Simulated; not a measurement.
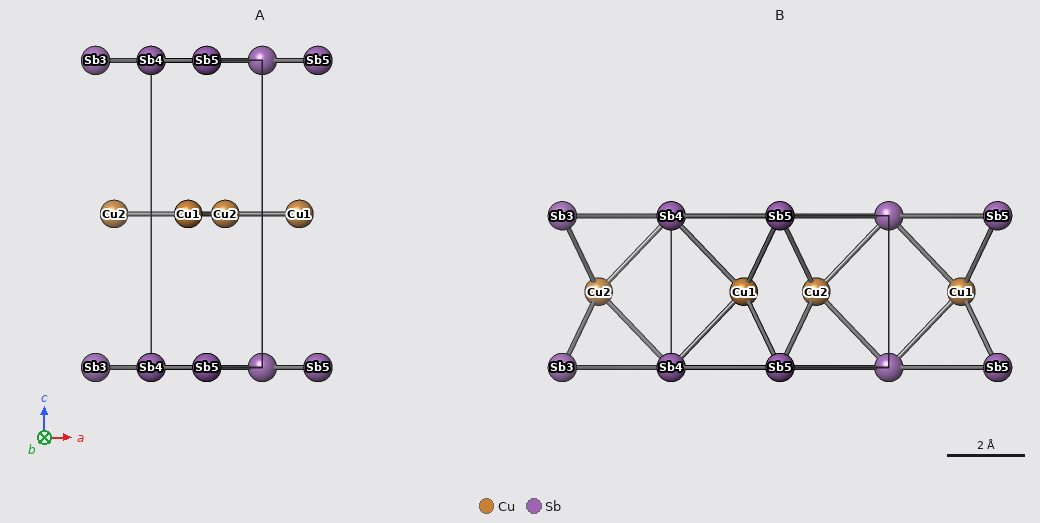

Two geometries of solid Cu2Sb3 (a generated structure, set up in P6/mmm) (coarse preliminary run), drawn at one scale. One is the start of a relaxation, the other its converged end. Style: ball-and-stick. Shown: the cell of the calculation, along the b axis.

All numbers below come from DFT PBE, scalar-relativistic, plane waves, PAW. (plane-wave cutoff 420 eV; k-point mesh 6 × 6 × 2; occupations gaussian; smearing width 0.1 eV; no spin polarisation; cell and atoms relaxed; force threshold 0.04 eV/Å; at most 70 steps)

Which geometry has the lower energy?

Structure B is the relaxed one. The atoms keep their places relative to the cell (all moves are under 0.005 Å). The volume changes by +89.4 %, with a = b 3.337 → 6.533 Å (+95.8 %), c 7.983 → 3.945 Å (−50.6 %). Some distances before and after: Cu1–Cu2 1.927 → 3.772 Å, Sb3–Sb4 1.669 → 3.267 Å, Cu1–Sb3 4.106 → 2.729 Å. New near contacts form: Cu1–Sb3 (4.11 → 2.73 Å), Cu1–Sb4 (4.11 → 2.73 Å), Cu1–Sb5 (4.11 → 2.73 Å), Cu2–Sb3 (4.11 → 2.73 Å). Near contacts open: Cu1–Cu2 (1.93 → 3.77 Å). The space group stays P6/mmm (No. 191). The energy falls by 32279 meV per atom in 30 accepted moves (35 points after the start). All forces vanish by symmetry, so only the cell relaxes. The pressure goes from 642.82 to −0.12 GPa. The line search rejected the trial step at point 33 of the run, counted from 0. The SCF was repeated 4 times at an unchanged geometry on a basis and grid sized afresh for the cell, which shifted the energy by 1625 meV per atom at most. Cost: 2.2 min on 1 thread of Intel(R) Xeon(R) Platinum 8488C (Sapphire Rapids), on a shared host, peak memory 0.51 GiB.

Limits of the set-up: the k-point mesh may be coarse for a cell with partly filled bands.
